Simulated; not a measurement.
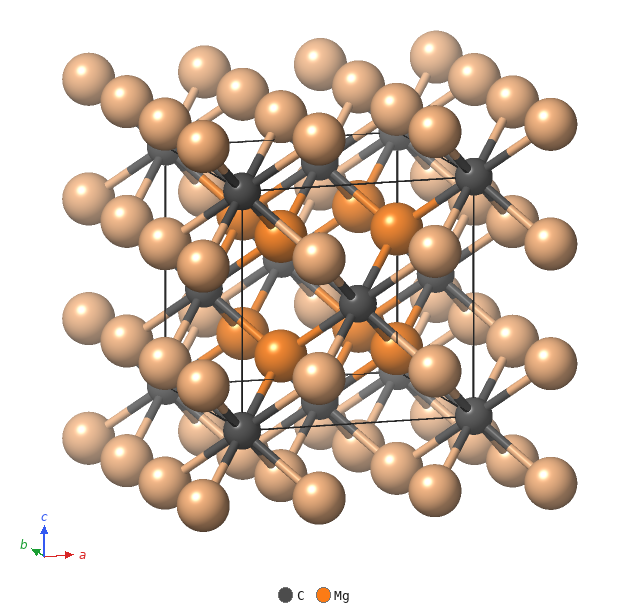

Ball-and-stick drawing of the structure, looking slightly off an axis. One conventional unit cell is outlined, and atoms on its boundary appear in each equivalent place. Neighbours across the faces are drawn wherever a bond reaches them, in fainter colours.

Mg2C, antifluorite, space group Fm-3m (No. 225), a = 5.395 Å, b = 5.395 Å, c = 5.395 Å, α = 90.00°, β = 90.00°, γ = 90.00°. The cell started as a structure type filled with these elements by a generator (whether the compound takes this form wasn't checked). The cell was then strained or its atoms displaced on purpose. It was run through an electronic-structure code as a DFT input.

This one geometry was computed with an electronic-structure code (DFT, plane waves, PAW) at three levels of theory: PBE, HSE06 and r2SCAN. It was relaxed with r2SCAN and then strained.

Which level gives the highest pressure at this volume, and what does that say about its equilibrium volume?

Highest: PBE (3.5 GPa), which points to the largest equilibrium volume. Lowest, with the smallest volume: HSE06 (1.1 GPa) and r2SCAN (1.5 GPa). Levels within 0.5 GPa of each other can't be told apart.

How does the band gap change with the level of theory?

PBE: a gap of 0.75 eV, indirect; r2SCAN: a gap of 1.12 eV, indirect; HSE06: a gap of 1.40 eV, indirect.

Collect the results in a table.

| level | cutoff (eV) | k-mesh of the run's cell | gap (eV) | pressure (GPa) |
| --- | --- | --- | --- | --- |
| PBE | 420 | 8×8×8 | 0.75 | 3.5 |
| HSE06 | 420 | 6×6×6 | 1.40 | 1.1 |
| r2SCAN | 500 | 8×8×8 | 1.12 | 1.5 |

Gaps are taken on the k-mesh, the band path or extra points of each run.

Wall times with 3 atoms in the input: PBE single point, 0.98 s; r2SCAN single point, 1.8 s; HSE06 single point, 28 s. They ran on 2 threads (processor not recorded). The times give a sense of scale, and aren't a controlled comparison. The program was a development build.
